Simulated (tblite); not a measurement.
## Molecular dynamics, with input and output: C6H6OS

- system: C6H6OS, SMILES Oc1cccc(S)c1
- method: GFN2-xTB Langevin dynamics, gas phase (tblite 0.8.0)

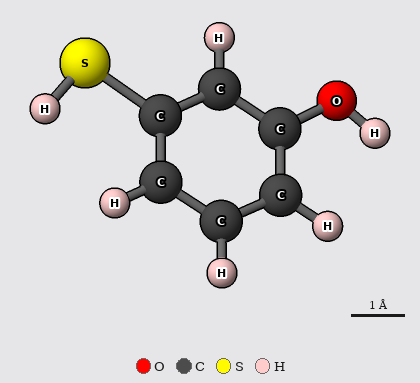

*The structure as given in the input (ball-and-stick view, seen at an oblique angle).*

Bond lengths as drawn: C–C 1.38 to 1.39 Å, C–H 1.08 Å, C–O 1.36 Å, C–S 1.77 Å, H–O 0.96 Å and H–S 1.33 Å.

Input:
```
{"job": {"dt": 1.5, "steps": 8000, "equilibration": 400, "friction": 0.005, "h_mass": 4.0, "temperature": 500, "xc": "GFN2-xTB", "basis": "xTB", "kind": "md"}, "charge": 0, "multiplicity": 1}
O     -2.407248    -1.273176    -0.089866
C     -1.256424    -0.554521    -0.037943
C     -1.252137     0.828647     0.110409
C     -0.049685     1.510786     0.155644
C      1.151980     0.835585     0.056810
C      1.143326    -0.545966    -0.089805
S      2.644636    -1.469170    -0.220677
C     -0.053590    -1.242443    -0.138158
H     -3.166984    -0.683759    -0.009540
H     -2.187491     1.365867     0.190009
H     -0.049288     2.584333     0.270025
H      2.085716     1.376767     0.093568
H      3.461310    -0.420681    -0.126296
H     -0.066831    -2.314160    -0.252845
```

The first line tells a small driver script what to run in tblite; the rest is the geometry in Å.

Hardware: 1 CPU thread, shared host.

Command:
```bash
OMP_NUM_THREADS=1 python <driver script> task.json out
```

The program's output:
```
t/fs     T/K   E - E0/eV
     0.0    413.1     0.0000
   525.0    301.2     0.6785
  1050.0    545.7     0.5246
  1575.0    598.4     0.6174
  2100.0    216.5     0.6441
  2625.0    399.4     0.8284
  3150.0    495.0     0.7358
  3675.0    446.2     0.9892
  4200.0    567.1     0.7651
  4725.0    449.0     0.7145
  5250.0    556.3     0.6012
  5775.0    430.2     1.0008
  6300.0    435.6     0.5666
  6825.0    462.9     0.8297
  7350.0    600.3     0.7256
  7875.0    523.9     0.7820
  8400.0    681.9     0.8844
  8925.0    636.1     0.8942
  9450.0    531.3     1.0956
  9975.0    615.4     0.7853
 10500.0    442.9     1.0080
 11025.0    783.8     0.9057
 11550.0    472.7     1.2758
 12075.0    508.1     0.6981
 12600.0    423.9     0.8215
```

Trajectory as extended XYZ (Å, eV, eV/Å), 15 of the 25 frames kept, from step=0 to step=8400:
```
14
Properties=species:S:1:pos:R:3:forces:R:3 step=0 time_fs=0.0 energy=-631.42717 temperature=413.1
O    -2.4072   -1.2732   -0.0899    0.0010  -0.0020   0.0010
C    -1.2564   -0.5545   -0.0379   -0.0010   0.0010   0.0000
C    -1.2521    0.8286    0.1104    0.0010   0.0010   0.0000
C    -0.0497    1.5108    0.1556   -0.0020   0.0000   0.0030
C     1.1520    0.8356    0.0568   -0.0010   0.0020   0.0010
C     1.1433   -0.5460   -0.0898   -0.0020   0.0010  -0.0020
S     2.6446   -1.4692   -0.2207    0.0010  -0.0020   0.0000
C    -0.0536   -1.2424   -0.1382   -0.0010   0.0010   0.0000
H    -3.1670   -0.6838   -0.0095    0.0010   0.0010   0.0000
H    -2.1875    1.3659    0.1900    0.0000  -0.0010  -0.0030
H    -0.0493    2.5843    0.2700    0.0030   0.0000   0.0000
H     2.0857    1.3768    0.0936   -0.0020   0.0020   0.0000
H     3.4613   -0.4207   -0.1263    0.0010  -0.0020   0.0000
H    -0.0668   -2.3142   -0.2528    0.0020  -0.0010   0.0010
14
Properties=species:S:1:pos:R:3:forces:R:3 step=700 time_fs=1050.0 energy=-630.90261 temperature=545.7
O    -1.6116   -2.4465    0.5099    2.0290  -0.9350   0.6250
C    -0.6639   -1.4576    0.5331   -0.5800  -1.7250   0.1860
C    -0.8986   -0.2699   -0.0712    2.3370   2.4860   0.4890
C     0.1451    0.7293    0.0395   -1.5060  -2.1880  -0.7540
C     1.3989    0.4045    0.4868   -0.5800  -1.7250   0.7120
C     1.5943   -0.8940    1.0361   -0.2760  -0.3750   0.3930
S     3.2125   -1.4634    1.6608   -1.4450  -0.0230  -0.3380
C     0.5136   -1.7997    1.1492    2.1620   1.3050  -0.1070
H    -2.3796   -1.9793    0.3647   -2.8840   0.9020  -0.6480
H    -1.8032   -0.0526   -0.5742   -0.6250   0.2400  -0.2430
H    -0.0612    1.6474   -0.4324   -0.0010   0.9870  -0.2190
H     2.1675    1.1270    0.4445    0.7010   0.4140   0.0670
H     3.7358   -0.3001    1.4389    0.5850   0.6990  -0.0720
H     0.6134   -2.7458    1.6473    0.0840  -0.0620  -0.0910
14
Properties=species:S:1:pos:R:3:forces:R:3 step=1050 time_fs=1575.0 energy=-630.80977 temperature=598.4
O    -1.6091   -2.3155   -1.1603    2.5630  -0.8790   1.0690
C    -0.7855   -1.5552   -0.3332   -1.6830  -1.3590  -1.1120
C    -1.1987   -0.5668    0.5090   -0.4100   1.8280   0.0890
C    -0.2002    0.0659    1.2617    0.7600  -1.2800  -0.3070
C     1.1554   -0.3491    1.2283   -2.4540  -1.4540  -1.9300
C     1.5144   -1.3918    0.3255    0.1000   0.5420   1.3910
S     3.2198   -2.0263    0.1896   -0.8880   0.2860   0.0250
C     0.4886   -2.0237   -0.3579    2.0800   0.2450   0.0200
H    -2.3735   -1.8903   -1.4058   -2.5810   1.5310  -0.5230
H    -2.2406   -0.1500    0.4614    1.1200  -0.5780   0.2620
H    -0.5209    0.7956    1.9608    0.0660   0.5900   0.4330
H     1.8031   -0.0260    1.9551    1.4380   0.9960   1.1030
H     3.8501   -1.3138    1.1424   -0.4250   0.0310  -0.1330
H     0.6689   -2.8443   -1.0055    0.3150  -0.5000  -0.3850
14
Properties=species:S:1:pos:R:3:forces:R:3 step=1750 time_fs=2625.0 energy=-630.59878 temperature=399.4
O    -0.8798   -0.6949   -1.5159    1.0740   0.4950  -1.1960
C    -0.0350   -1.6647   -1.0811   -0.5570   0.0310   1.4570
C    -0.2753   -2.2491    0.1902    0.7680  -1.0240  -1.4810
C     0.5200   -3.3305    0.6088   -0.0080   1.0310  -0.6060
C     1.6732   -3.6814   -0.0676   -0.8430   1.5100  -0.8980
C     1.8953   -2.9767   -1.2810    0.5250  -0.9460   1.0640
S     3.2914   -3.4056   -2.2110    0.6430  -1.1420   0.0350
C     1.0865   -2.0031   -1.8216   -1.0980  -0.8440   0.0900
H    -1.8018   -0.7813   -1.3325   -0.6840  -0.4110   0.6540
H    -1.2472   -2.0361    0.5632   -0.3240   0.0700   0.8520
H     0.3472   -3.9313    1.4577   -0.7490  -0.1240   0.9410
H     2.2477   -4.4972    0.3400    0.3230   0.1460  -0.4440
H     3.3444   -4.5435   -1.4699    0.5960   0.2960  -0.6300
H     1.0967   -1.9197   -2.8979    0.3350   0.9130   0.1620
14
Properties=species:S:1:pos:R:3:forces:R:3 step=2450 time_fs=3675.0 energy=-630.43799 temperature=446.2
O    -1.1806   -1.3620   -1.6720    0.5280  -0.6500   0.6070
C    -0.0573   -2.1555   -1.4569    0.6550   3.4000  -1.6080
C    -0.1419   -3.4466   -1.0519    0.4700  -1.3160   1.1090
C     1.0348   -4.0724   -0.6540    2.1730   0.9570  -0.5050
C     2.3383   -3.4542   -0.9441   -2.9220  -2.3460  -0.1490
C     2.3009   -2.2502   -1.6516    1.3980   0.0780   1.5680
S     3.8285   -1.4180   -2.0235    0.9060   0.1590   0.0930
C     1.1940   -1.4519   -1.7391   -2.7790  -1.8740   0.6740
H    -1.8092   -1.6363   -0.9956   -0.4060   0.0740  -0.2720
H    -1.0595   -4.0258   -0.8709    0.2180   0.8000  -0.2050
H     0.9105   -5.0021   -0.0940    0.5900   0.2550  -0.4050
H     3.1964   -4.1396   -0.8000   -0.4200   1.1370  -0.0840
H     4.5452   -1.6308   -0.8748   -0.5190  -0.1300  -0.5300
H     1.1651   -0.3847   -1.9315    0.1080  -0.5450  -0.2910
14
Properties=species:S:1:pos:R:3:forces:R:3 step=3150 time_fs=4725.0 energy=-630.71264 temperature=449.0
O     0.8312    0.8362    1.2131    0.0810  -1.2650  -0.2670
C     1.5534   -0.2425    0.6580   -0.3550   0.9170   0.8850
C     1.3592   -1.6201    0.9499    0.0670   2.2870   0.0840
C     2.3742   -2.4955    0.6261   -0.2400  -0.6080  -1.2390
C     3.5203   -2.0782   -0.1024   -2.2490   0.1430   0.6840
C     3.5123   -0.7378   -0.4824    2.9370  -1.2470  -1.1540
S     4.9851   -0.1112   -1.3588   -0.6740   0.2130   0.3000
C     2.5905    0.1824   -0.1576   -0.8860   1.1580   0.5980
H     0.6366    0.6864    2.1506   -0.1140  -0.2120  -0.3790
H     0.4064   -1.7996    1.4398    0.4640  -0.6610   0.1020
H     2.1251   -3.5595    0.7302    0.5990   0.4020   0.2440
H     4.2179   -2.8158   -0.4440    0.3200   0.1280   0.1000
H     5.2804   -1.2594   -1.9070    0.2360  -0.4750  -0.2270
H     2.7089    1.2422   -0.4398   -0.1850  -0.7810   0.2700
14
Properties=species:S:1:pos:R:3:forces:R:3 step=3500 time_fs=5250.0 energy=-630.82598 temperature=556.3
O     1.8249    1.1024    1.0196   -1.2260  -0.6020  -0.5950
C     2.4371    0.3019    0.0948    1.6700   1.9900   1.0110
C     1.8075   -0.6480   -0.6086   -1.9870  -1.6380  -1.7340
C     2.4777   -1.3310   -1.6246    1.5900  -1.6320   0.2750
C     3.8887   -1.2298   -1.8169   -1.0960   1.4700   0.1790
C     4.5276   -0.1581   -1.1203   -1.2700  -2.1380  -0.4150
S     6.2270    0.2249   -1.2338    0.5020   0.8300   0.2630
C     3.8013    0.5157   -0.1631    0.6800   1.6540   0.2880
H     0.8460    0.9343    0.9063    1.2010   0.3210   0.4430
H     0.6994   -0.8346   -0.5161    1.2230   0.2180   0.0910
H     1.9428   -2.2079   -2.0384    0.4500   0.8420  -0.2010
H     4.4505   -1.7286   -2.6124   -0.5440  -0.0700   0.4550
H     6.7724   -0.7693   -1.9070   -0.3370  -0.4570  -0.2800
H     4.3606    1.3877    0.2511   -0.8570  -0.7880   0.2180
14
Properties=species:S:1:pos:R:3:forces:R:3 step=4200 time_fs=6300.0 energy=-630.86059 temperature=435.6
O     3.5681    0.5817    1.1700   -1.0160   1.2450   1.6320
C     4.0781   -0.3465    0.3821    0.1660  -1.6880   0.1540
C     3.2049   -1.2550   -0.2402    1.7760   0.1560  -0.4820
C     3.8085   -2.0509   -1.2197   -0.3690  -0.1050   0.0540
C     5.1782   -2.1388   -1.4593    0.0620   1.7660   2.0350
C     6.0391   -1.3986   -0.6058   -1.7520   0.7890   0.0890
S     7.7758   -1.2764   -0.6877    0.7790  -0.3090  -0.2630
C     5.4671   -0.5022    0.3377   -0.2460  -0.7900  -1.0300
H     2.6242    0.4096    1.4169    0.8690   0.1190  -0.4650
H     2.1780   -1.2697    0.1114    0.0860  -0.0930  -0.7230
H     3.1555   -2.5918   -1.8732   -0.1920  -0.5200  -0.1370
H     5.6047   -2.7304   -2.2083    0.2220  -0.7090  -0.9000
H     8.0482   -1.7302   -1.9337   -0.3760  -0.0360   0.3170
H     6.0833    0.0462    1.0329   -0.0080   0.1740  -0.2830
14
Properties=species:S:1:pos:R:3:forces:R:3 step=4900 time_fs=7350.0 energy=-630.70156 temperature=600.3
O     3.7001   -2.3544    0.4106   -0.0450   0.3270  -0.0530
C     4.3090   -3.2234   -0.4265    0.6080  -0.3880  -1.7340
C     3.5640   -4.3237   -0.9043    1.7150   0.2970   0.1140
C     4.2452   -5.2606   -1.6641   -0.2680  -1.0130  -0.2400
C     5.4596   -5.0173   -2.2174    2.5510   1.7520  -0.0610
C     6.2034   -3.8497   -1.8556   -2.5680  -0.1540   0.9040
S     7.7201   -3.3873   -2.4794    1.3880   0.7830  -0.1690
C     5.6285   -2.9377   -0.9365   -1.8780  -2.4670   0.4950
H     2.7564   -2.4534    0.2275   -0.0140   0.1370   0.4680
H     2.5742   -4.5408   -0.5895   -0.5450   0.0610   0.3810
H     3.9185   -6.2870   -1.8176   -0.7090   0.3910  -0.0850
H     6.0341   -5.6669   -2.8695   -0.5580  -0.3640   0.1060
H     8.0256   -4.3192   -3.3684   -0.3190  -0.4430  -0.0890
H     6.1910   -2.2931   -0.3292    0.6420   1.0830  -0.0380
14
Properties=species:S:1:pos:R:3:forces:R:3 step=5250 time_fs=7875.0 energy=-630.64517 temperature=523.9
O     2.5518   -4.7601   -0.6770    1.5370  -0.1010  -0.1140
C     3.9335   -4.6527   -0.9985   -2.9010  -0.0920   0.2840
C     4.6379   -5.7912   -1.2230    2.3580  -2.0400  -0.3180
C     5.9916   -5.7177   -1.6087   -0.7380  -2.1320  -0.6560
C     6.5306   -4.5270   -2.0113    1.0750  -0.1240   1.0710
C     5.8548   -3.3919   -1.6602   -2.8210   1.3470  -0.0160
S     6.5670   -1.7751   -1.9524    0.1150   0.2840   0.0870
C     4.4728   -3.4010   -1.2001    3.7460  -2.4240  -1.0490
H     2.3419   -5.7011   -0.5239    0.1430   0.5630  -0.1280
H     4.3080   -6.8389   -1.1401   -0.4900   0.8550   0.3330
H     6.5469   -6.7029   -1.7709   -0.7360   1.5080   0.2120
H     7.5706   -4.5150   -2.3183   -0.2170   0.3030  -0.1740
H     6.5128   -1.7322   -3.2892   -0.0310  -0.2350   0.0980
H     3.8600   -2.6030   -1.0780   -1.0390   2.2890   0.3690
14
Properties=species:S:1:pos:R:3:forces:R:3 step=5950 time_fs=8925.0 energy=-630.53296 temperature=636.1
O     1.2464   -3.9456   -1.9907   -0.6830   1.2400  -1.0790
C     2.4492   -4.0864   -2.6499   -1.5940   0.2570  -0.6920
C     2.2880   -4.0799   -4.0420   -0.2060   0.0850   1.4390
C     3.2954   -4.3884   -4.8868    1.1820   1.3730  -1.3940
C     4.5752   -4.3825   -4.3652    0.6670  -0.8420   0.6030
C     4.7280   -4.3363   -2.9513    1.9660  -0.5590  -2.7680
S     6.3428   -4.5576   -2.2396    0.4590   0.5770  -0.3630
C     3.7223   -4.2064   -2.0924   -2.9240  -0.1270   0.2160
H     0.5542   -3.5529   -2.6902    1.7580  -1.2030   2.0090
H     1.3433   -3.7728   -4.4077   -0.8950  -0.1820  -0.4420
H     3.0724   -4.2767   -5.9611    0.5120  -0.5270   0.5320
H     5.4534   -4.5620   -4.9975   -0.4300   0.1630   0.3670
H     6.8377   -3.5326   -2.9657    0.1600  -0.3780   0.2460
H     3.8858   -4.2970   -1.0658    0.0290   0.1230   1.3280
14
Properties=species:S:1:pos:R:3:forces:R:3 step=6650 time_fs=9975.0 energy=-630.64190 temperature=615.4
O     2.6299   -3.9053   -2.9996    2.1230  -0.6140   0.8700
C     3.8789   -3.6714   -3.5483   -0.8460  -0.4620   1.9520
C     4.0994   -3.3629   -4.8498    0.4800   1.4990  -2.4470
C     5.4384   -3.1544   -5.2334    0.7330  -0.0680   0.0480
C     6.5156   -3.3349   -4.3264    0.3560  -0.1260  -3.0140
C     6.2230   -3.6296   -3.0415   -0.4070   0.1060   1.9840
S     7.4406   -3.5646   -1.7232   -0.0640   0.5170   0.0830
C     4.9131   -3.7467   -2.6129   -0.7200  -0.9190  -0.2210
H     2.0079   -3.5506   -3.5710   -1.9530   0.7910  -1.5570
H     3.2553   -3.1295   -5.5839    1.2130  -0.5370   1.0500
H     5.7741   -2.8098   -6.2319   -0.8040  -0.4540   0.5720
H     7.5582   -3.3964   -4.7904   -1.4400   0.5030   1.0820
H     7.9092   -4.7386   -1.9909    0.5120  -0.8570  -0.1110
H     4.5453   -4.1207   -1.6455    0.8160   0.6220  -0.2900
14
Properties=species:S:1:pos:R:3:forces:R:3 step=7350 time_fs=11025.0 energy=-630.52149 temperature=783.8
O     4.3145   -2.4797   -2.9407    2.1630  -0.1940  -1.0000
C     5.6201   -2.8664   -3.3613   -1.3290  -0.3220   2.3910
C     6.1682   -2.5894   -4.5586    0.8250   1.3740  -1.6000
C     7.4946   -2.9498   -4.8706   -2.7130   0.6890   0.7500
C     8.1174   -3.7275   -4.0001    3.7670  -2.8680  -0.3470
C     7.4851   -4.2636   -2.8977    1.2280  -1.2870   1.0590
S     8.1674   -5.7800   -2.1237    0.5100   0.9180  -0.7040
C     6.3601   -3.6774   -2.4589   -3.3340  -0.6260   0.9260
H     4.0687   -1.7826   -3.5605   -0.3360  -0.0640   0.1150
H     5.6954   -1.9591   -5.2867   -0.5710   0.0870  -0.1750
H     7.9288   -2.7703   -5.7850    0.6280   0.7980  -1.6730
H     9.1245   -4.1439   -4.3781   -1.3720   0.4500   1.0790
H     7.2609   -6.1082   -1.2258   -0.4640   0.3180   0.1060
H     5.7540   -4.0980   -1.5943    0.9960   0.7250  -0.9280
14
Properties=species:S:1:pos:R:3:forces:R:3 step=7700 time_fs=11550.0 energy=-630.15140 temperature=472.7
O     5.0972   -2.3358   -2.5469   -3.3340   0.3930   0.3390
C     6.3406   -2.6326   -2.5817    5.4380  -0.3960   0.6420
C     7.4099   -1.9320   -3.2604   -2.1720  -0.6860  -0.5940
C     8.6960   -2.4089   -3.2043    1.8970  -1.4130  -1.5140
C     9.0226   -3.5443   -2.4412   -1.6310   0.4850   0.5630
C     8.0205   -4.1955   -1.6672    2.4960   0.1120  -0.7540
S     8.2211   -5.6779   -0.6374    0.7430   0.9830  -0.7890
C     6.7739   -3.7043   -1.7212   -3.5020   1.2390   0.2940
H     4.7629   -1.5229   -2.9447    0.5670   0.1280  -0.3020
H     7.1405   -1.1700   -4.0128    0.1310  -0.2530   0.6610
H     9.5235   -2.1519   -4.0391   -1.8630   0.1350   2.2100
H    10.0309   -3.7760   -2.3018    1.1620  -0.6910  -0.1290
H     7.0777   -5.2732   -0.1767   -0.6010  -0.5830   0.8310
H     6.0016   -4.1125   -0.9798    0.6690   0.5470  -1.4580
14
Properties=species:S:1:pos:R:3:forces:R:3 step=8400 time_fs=12600.0 energy=-630.60567 temperature=423.9
O     3.8604   -2.9180   -2.0921   -0.2820   0.2030  -1.3320
C     5.0618   -2.7169   -1.5020   -0.2940  -0.1070   1.1040
C     5.4307   -1.4002   -1.2686   -1.0870  -0.1380  -2.6190
C     6.5374   -1.0458   -0.5748   -0.7420  -0.6240  -0.4980
C     7.1878   -2.0336    0.0855    0.8790  -0.5690   1.0850
C     6.8291   -3.3927   -0.0346    0.5500   1.3610  -0.4050
S     7.7657   -4.6236    0.7588    0.3680  -0.9750   0.0750
C     5.8271   -3.7287   -0.9000   -1.6980  -2.0550  -0.6920
H     3.5666   -2.1000   -2.6058    0.5340  -1.2210   0.9600
H     4.9642   -0.7037   -1.9830   -0.0780   0.1320   0.7580
H     6.7428   -0.0343   -0.6973    1.0440   1.3740   0.7140
H     7.9688   -1.6824    0.7230    0.6360  -0.4790   0.4110
H     7.3992   -5.7375    0.0123    0.0610   0.9300   0.4440
H     5.5992   -4.8657   -1.0260    0.1110   2.1680  -0.0030
```

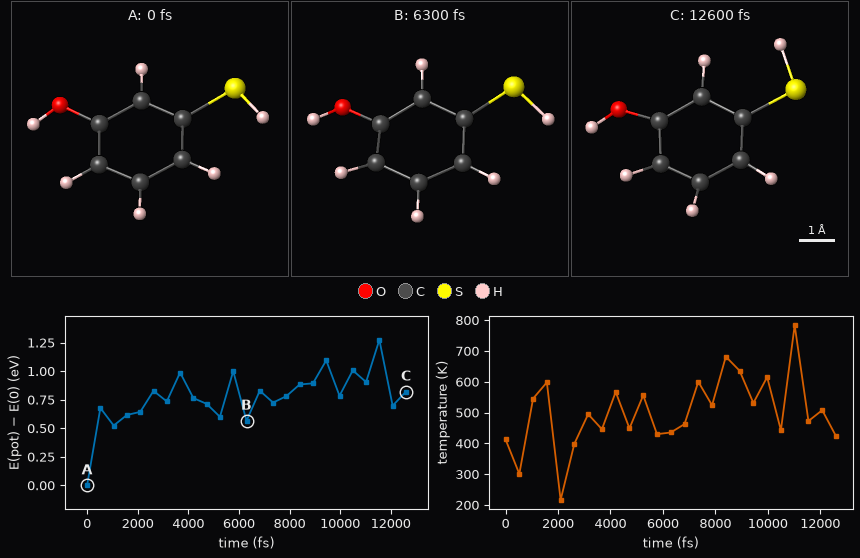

*Frames of the molecular dynamics (ball-and-stick, seen at an oblique angle) above the curves, on which the letters mark them.*

The trajectory kept here has 25 frames over 12600 fs. The temperature starts at 413 K, ranges from 216 to 784 K and averages 548 K over the second half. The potential energy ends 0.822 eV above its first value. After an unweighted best fit of the last frame on the first, the root-mean-square displacement is 0.63 Å, and H13 has moved furthest (2.03 Å).

Results in brief:

| quantity | value |
| --- | --- |
| outcome | finished |
| mean temperature over the second half | 548 K |
| trajectory | 25 frames kept, 12600 fs |
| wall time | 59 s |
| peak memory | 0.48 GiB |

Hardware: one thread of Intel Xeon at 2.8 GHz. The machine was shared with other jobs.
